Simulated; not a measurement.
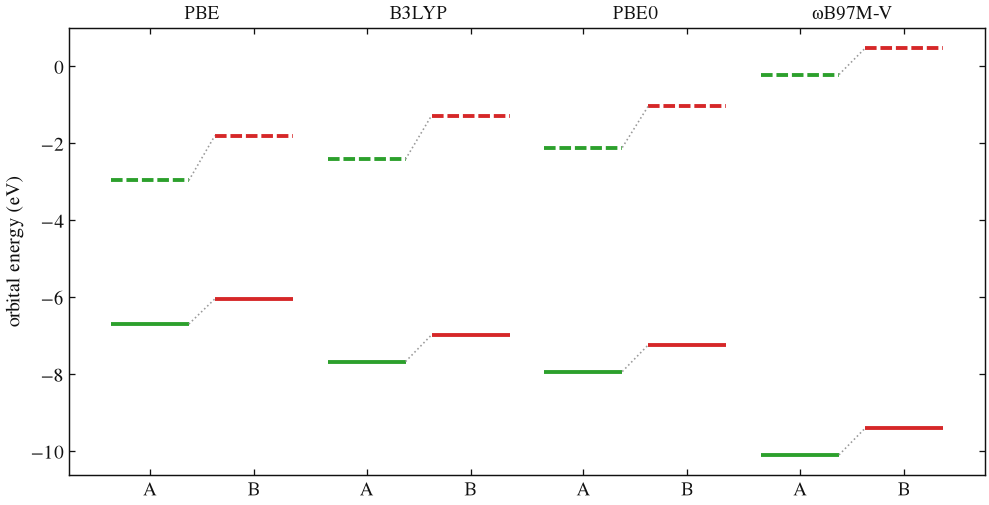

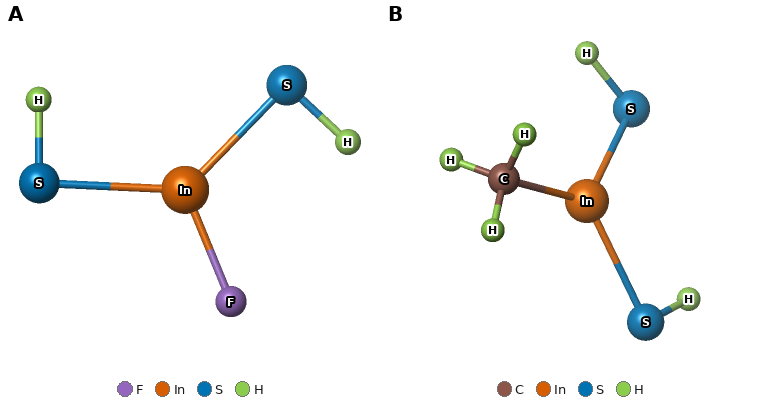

One change: A, InH₂S₂F (SMILES [F][In]([SH])[SH]), becomes B, CH₅InS₂ (SMILES [CH3][In]([SH])[SH]). F on In is replaced by CH₃. HOMO (solid) and LUMO (dashed) computed in def2-TZVPP at PBE0-D4/def2-TZVP geometries, both minima by their frequencies, gas phase. Empty levels above zero depend strongly on the basis.

**What does the change do to HOMO and LUMO?**

PBE: the HOMO rises by 0.65 eV, the LUMO rises by 1.16 eV, and the separation goes from 3.73 to 4.24 eV. B3LYP: the HOMO rises by 0.69 eV, the LUMO rises by 1.13 eV, and the separation goes from 5.26 to 5.70 eV. PBE0: the HOMO rises by 0.69 eV, the LUMO rises by 1.08 eV, and the separation goes from 5.82 to 6.20 eV. ωB97M-V: the HOMO rises by 0.69 eV, the LUMO rises by 0.68 eV, and the separation goes from 9.88 to 9.87 eV.

**Do the functionals agree on the effect?**

They agree on the direction for both levels; the HOMO shift lies between 0.65 and 0.69 eV and the LUMO shift between 0.68 and 1.16 eV, while the separations themselves differ by up to 6.2 eV between functionals.

Known limits of this run: core potentials past krypton; spin-orbit coupling is left out, and with In it can shift these values.
